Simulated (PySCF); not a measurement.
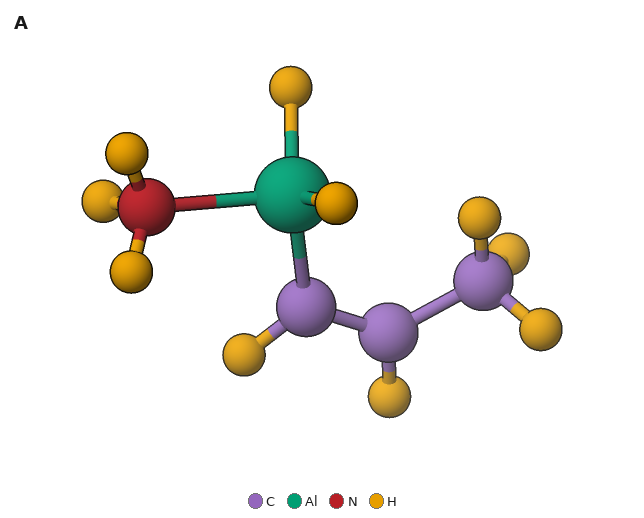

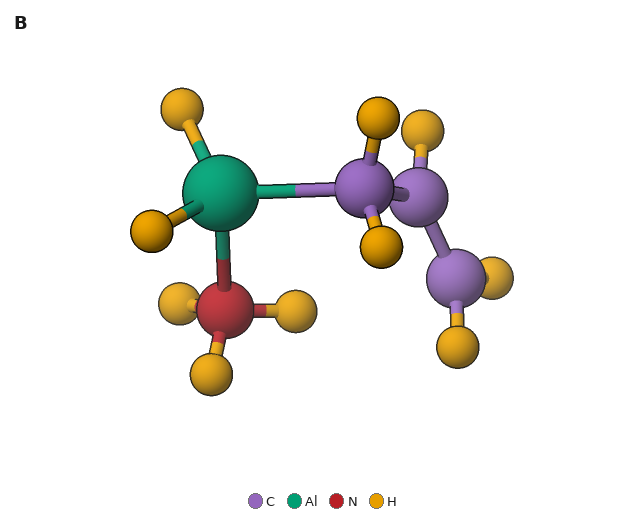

2 stationary structures of one formula. Geometries: PBE0-D3(BJ)/def2-SVP. Electronic energies: PBE0-D3(BJ)/def2-SVP (PySCF 2.14.0), without zero-point energy. No frequency run is at hand to confirm each as a minimum. Each is one conformer, not always the lowest.

> Are they conformers, stereoisomers or constitutional isomers?

They are constitutional isomers of C3H10AlN: A `C/C=[CH]\[AlH2-][NH3+]`, B `C=C[CH2][AlH2-][NH3+]`.

> Which structure is the most stable?

B is lowest; A lies 5.4 kcal/mol above it.

Time and hardware: of two timed runs behind this (PBE0-D3(BJ)/def2-SVP geometry optimisation), the shorter needed 31 s of wall time and the longer 76 s, on one thread of Arm Neoverse V1 or Intel Xeon 6975P-C. Shared hosts.
